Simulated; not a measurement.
Input

```
crystal:
  periodic: [false, false, false]
  atoms:
    - { symbol: Si, position_ang: [-0.4535, -0.4758, -0.3566] }
    - { symbol: O, position_ang: [1.0025, 0.3626, 0.8441] }
    - { symbol: Cl, position_ang: [0.4135, -1.0694, -2.0408] }
    - { symbol: Cl, position_ang: [-0.5448, -2.1428, 0.8226] }
    - { symbol: H, position_ang: [-1.7838, 0.0619, -0.2141] }
    - { symbol: H, position_ang: [0.7212, 1.3161, 0.0508] }
    - { symbol: F, position_ang: [-0.0699, 1.4283, -0.8485] }
    - { symbol: H, position_ang: [0.7148, 0.5191, 1.7425] }
basis:
  gaussian: { orbitals: def2-mTZVP }
hamiltonian:
  xc: lda
relax:
  f_tol: 0.15
  max_steps: 25
  restrain:
    - { distance: [0, 6], at: 1.68, k: 30.0 }
    - { distance: [5, 1], at: 0.97, k: 30.0 }
    - { distance: [0, 1], at: 3.07, k: 30.0 }
    - { distance: [5, 6], at: 2.18, k: 30.0 }
output:
  orbitals: {}
```

Launched as:

```sh
dft run input.yaml --threads 4 --pin off --max-ram 5120MiB --backend cpu --events-out ev --progress --plain --runs-dir out
```

The fields are those of the run's last geometry, not of the input's.

Not at a stationary point (largest force 1.2 eV/Å).

Method: RKS LDA/def2-mTZVP.

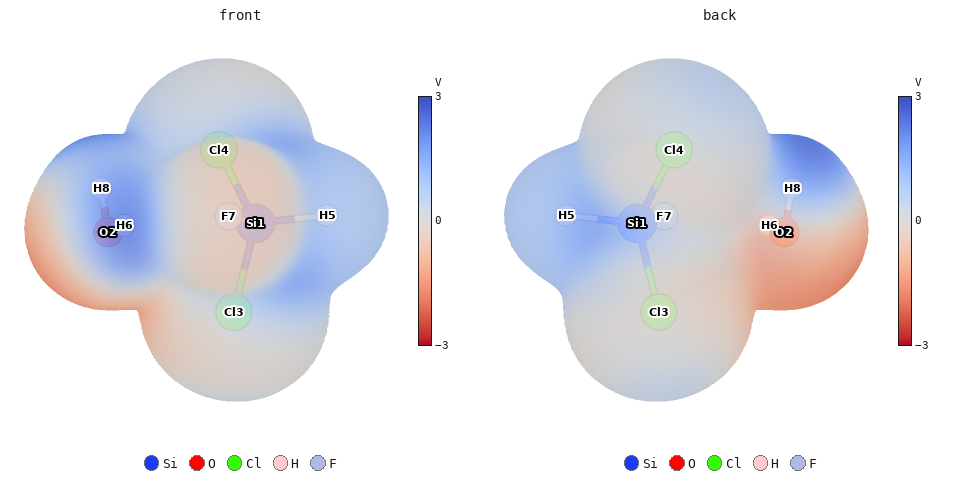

Cl$_{2}$FHSi···H$_{2}$O. The electrostatic potential painted on the density surface at 0.002 e/bohr³, seen from the front and from behind; red is negative and blue positive.

### Which sites attract a positive test charge, and which a negative one?

A positive charge is drawn to the negative regions and a negative charge to the positive ones. The most negative region (about −1.6 V, or −37 kcal/mol for a unit charge) lies over O2, the most positive (about +2.2 V, or +51 kcal/mol for a unit charge) over H8. Cl3 shows a σ-hole: about +0.4 V, or +9 kcal/mol for a unit charge at the tip opposite its bond, against about −0.4 V, or −9 kcal/mol for a unit charge on its flanks. O2 is a likely acceptor of a hydrogen bond.

The LDA/def2-mTZVP relaxation behind this (8 atoms in its input) took 20 s (wall time) on 4 threads of Arm Neoverse N1, with a peak memory of 0.16 GiB. The host was shared, so the time is rough. The program was a development build.
